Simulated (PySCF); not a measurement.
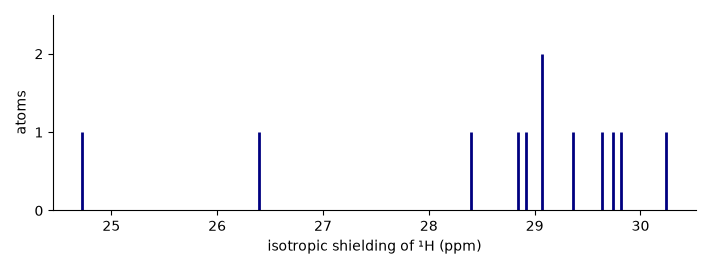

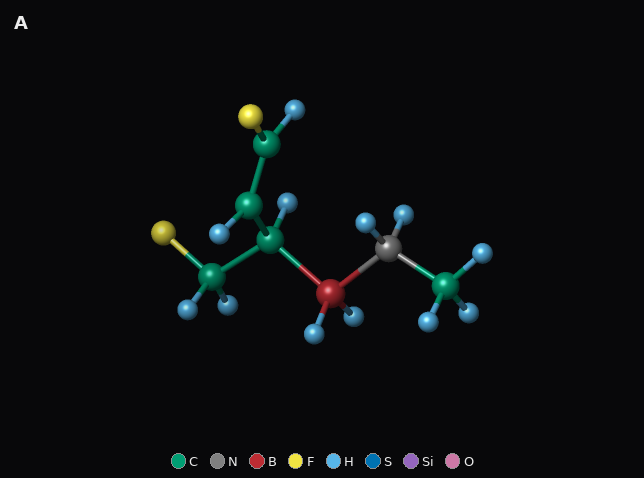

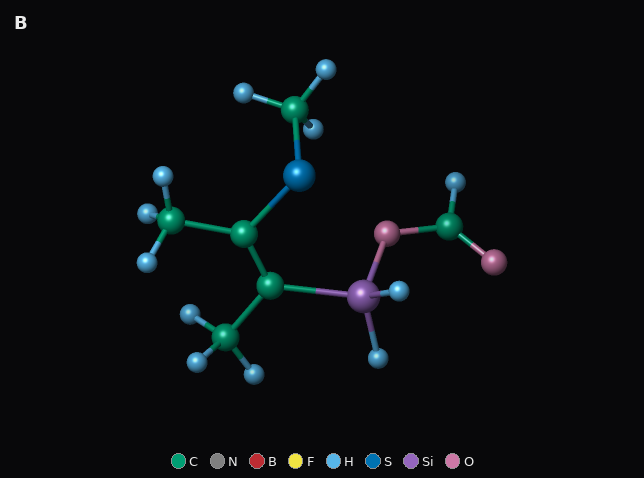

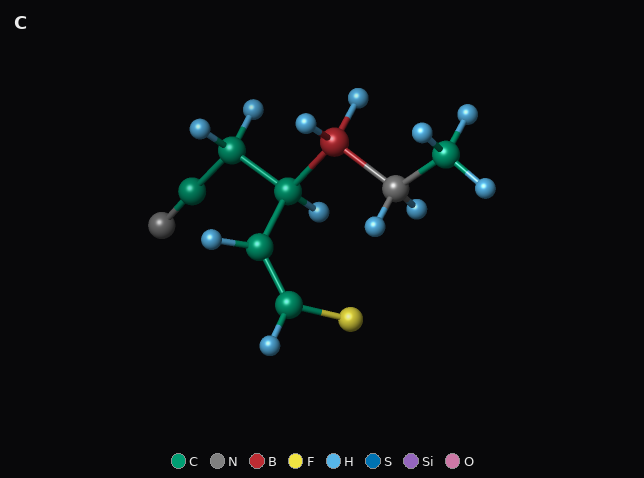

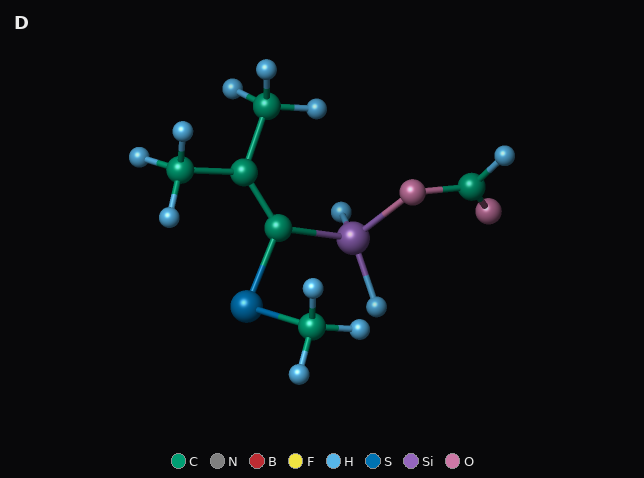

The sticks are computed shieldings of one of the molecules, for one fixed geometry (GFN2-xTB) with near-equal lines merged to their mean. Low shielding means a high chemical shift. Method: GIAO PBE0/pcSseg-1 NMR shielding, non-relativistic, gas phase (PySCF 2.14.0).

**Which molecule gives this pattern?**

C, `C[NH2+][BH2-][C@@H](/C=C\F)CC#N`. Its 12 H atoms give lines at 24.73, 26.40, 28.40, 28.84, 28.92, 29.07 (2 atoms), 29.36, 29.64, 29.74, 29.81, 30.24 ppm.

The geometry is semi-empirical. Around B, Si such bond lengths and angles can be off by a tenth of an ångström or more and by several degrees, and values that hang on the shape move with them.

Run times: 4 timed runs behind this (PBE0/pcSseg-1 NMR shielding; inputs of 21 to 22 atoms) took 54 to 83 s of wall time each, on one thread of Arm Neoverse V1 or Arm Neoverse V2. The hosts were shared with other jobs.
